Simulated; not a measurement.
KNO (triplet)

The calculation's input:

```
crystal:
  periodic: [false, false, false]
  atoms:
    - symbol: K
      position_ang: [-0.800223, 0.121804, -0.959030]
    - symbol: "N"
      position_ang: [0.152231, 0.510135, 1.346114]
    - symbol: O
      position_ang: [-0.872048, -0.210009, 1.487577]
basis:
  gaussian:
    orbitals: def2-TZVPD
magnetization:
  spin_polarized: true
  initial_magnetization: 2
hamiltonian:
  xc: pbe0
output: {forces: true, orbitals: {seedname: orbitals}}
```

Run with:

```sh
dft run input.yaml --threads 1 --pin off --max-ram 2610MiB --events-out events.jsonl --progress --plain --runs-dir runs
```

Geometry: B3LYP-D3(BJ)/def2-SVP.

Level of theory: isolated molecule in a Gaussian basis; Kohn-Sham density functional theory, functional PBE0.

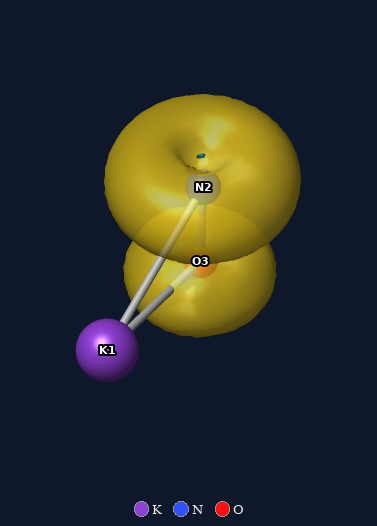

Figure 1. Isosurfaces of the spin density at +0.05 (yellow) and −0.05 e/Å³ (cyan), seen at an oblique angle.

Where is the unpaired spin?

The unpaired spin (2 electrons) lies mostly on N2 (about 1.3), O3 (about 0.6) and K1 (about 0.1), in electrons by Hirshfeld's partition.

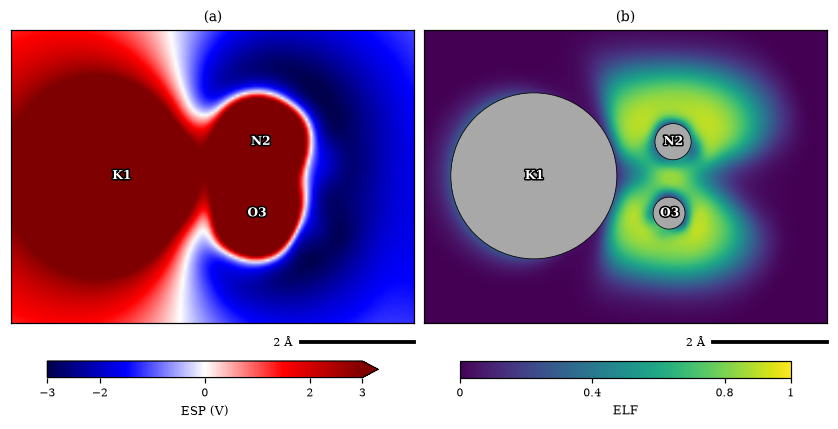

Figure 2. (a) electrostatic potential; (b) electron localisation function on the molecular plane. Grey discs cover the atomic cores in the ELF map.

Read the bonding off the picture.

The section cuts through K, N and O sites.
N–O (1.26 Å): the ELF peaks at about 0.85 between the atoms, as expected for localised, covalent bonding.
K–O (2.47 Å): the ELF is about 0.05 at the midpoint: a closed-shell, largely ionic contact.
K–N (2.52 Å): the ELF is about 0.05 at the midpoint: an ionic contact with no shared pair.
In this plane, outside the dense part of the molecule, the potential is most negative (−3.0 V) near N2.

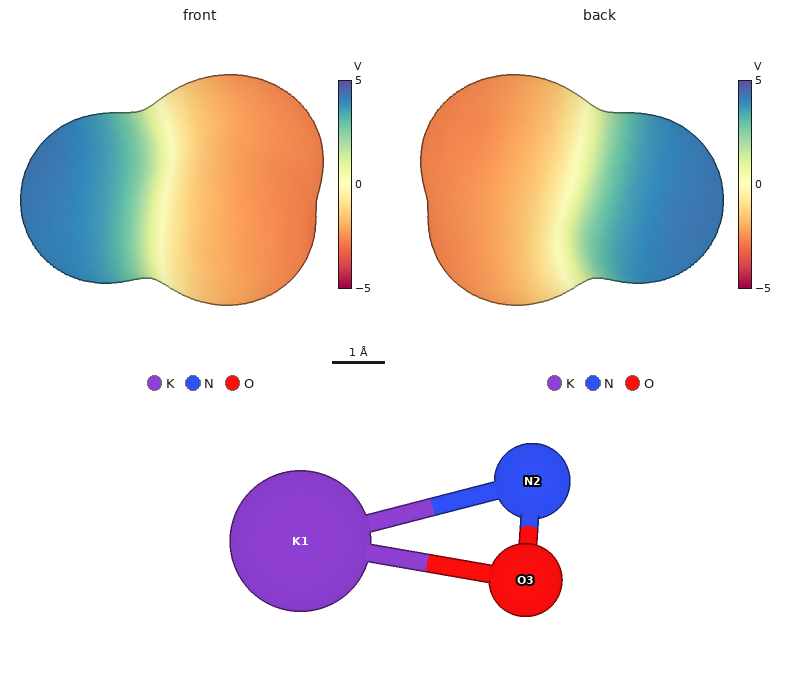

Figure 3. The molecular electrostatic potential painted on the density surface at 0.002 e/bohr³, seen from the front and from behind; the colour scale runs from red (negative) to blue (positive). The bare structure is drawn below in the same view.

Describe the electrostatic potential map.

The most negative region (about −2.8 V) lies over O3, the most positive (about +4.3 V) over K1. O3 is a likely acceptor of a hydrogen bond.

What dipole moment does the calculation give?

Its dipole moment is 9.36 D.

Run time: the run behind this (3 atoms in its input) needed 5.7 s of wall time on one thread of Arm Neoverse V2. The host was shared, so the time is rough. The program was a development build.
